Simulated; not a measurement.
Consider C4H6Br2N2Ni (triplet).

Input file:

```
crystal:
  periodic: [false, false, false]
  atoms:
    - {symbol: Ni, position_ang: [1.181150, 1.078291, 0.338481]}
    - {symbol: Br, position_ang: [1.602105, 1.336196, 2.621517]}
    - {symbol: Br, position_ang: [2.128334, 2.071782, -1.551444]}
    - {symbol: C, position_ang: [-0.637631, 1.444021, 0.171235]}
    - {symbol: N, position_ang: [-1.771092, 1.759220, 0.081539]}
    - {symbol: C, position_ang: [-3.111493, 2.181997, -0.015229]}
    - {symbol: H, position_ang: [-3.153989, 3.245166, -0.328659]}
    - {symbol: H, position_ang: [-3.619800, 2.079759, 0.965264]}
    - {symbol: H, position_ang: [-3.655545, 1.571112, -0.764244]}
    - {symbol: C, position_ang: [1.400775, -0.748222, 0.046362]}
    - {symbol: N, position_ang: [1.624426, -1.894018, -0.124781]}
    - {symbol: C, position_ang: [1.937639, -3.253670, -0.319810]}
    - {symbol: H, position_ang: [3.030374, -3.375246, -0.466328]}
    - {symbol: H, position_ang: [1.415298, -3.645432, -1.216389]}
    - {symbol: H, position_ang: [1.629451, -3.850956, 0.562485]}
basis:
  gaussian: {orbitals: def2-TZVP, initial_orbitals: start.molden}
magnetization: {spin_polarized: true, initial_magnetization: 2}
hamiltonian: {xc: pbe0, dispersion: d4}
scf: {omitted_lower_state_checks: [starts]}
output: {orbitals: {seedname: orbitals}}
```

Command:

```sh
dft run in.yaml --threads 2 --pin off --events-out ev --progress --plain --max-ram 32768MiB --backend cuda --devices 0, --max-vram 18GiB
```

Geometry: PBE-D4/def2-SVP.

Theory: UKS PBE0-D4/def2-TZVP.

Question: What can the converged electron density, electron localisation function and spin density tell about the bonding?

Answer: C–N (1.18 Å): ρ is about 3.3 e/Å³ halfway; the ELF peaks at about 0.85 between the atoms; a multiple bond.
C–Ni (1.86 Å): the density is about 0.85 e/Å³ at the midpoint; the ELF peaks at about 0.95 in the valence shell of C, 0.6 Å from its nucleus, and is about 0.30 at the midpoint.
The unpaired spin (2 electrons) lies mostly on Ni1 (about 1.6), Br3 (about 0.1) and Br2 (about 0.1), in electrons by Hirshfeld's partition.

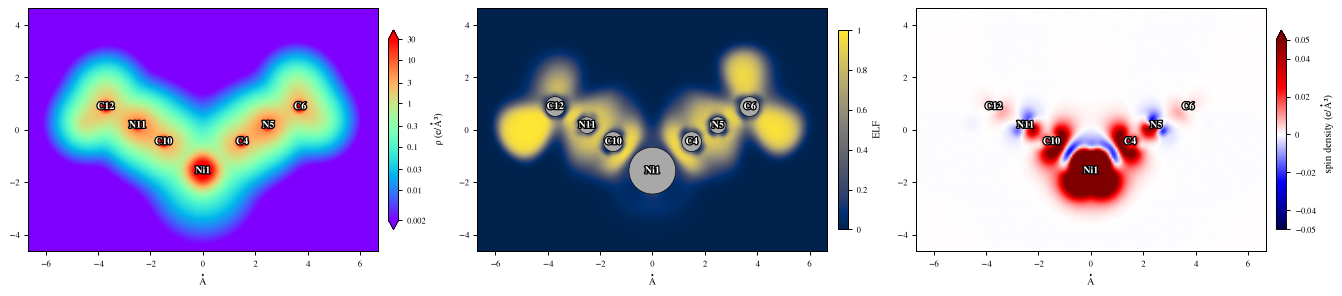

Computed electron density, electron localisation function and spin density on the plane of atoms C4, Ni1 and C10, in this order. Grey discs cover the atomic cores in the ELF map. 

Timing: the PBE0-D4/def2-TZVP single point behind this (15 atoms in its input) took 11 s of wall time on one NVIDIA H100 GPU, with 2 threads of AMD EPYC 7R13. The host and GPU were shared, so the time is rough. The program was a development build.
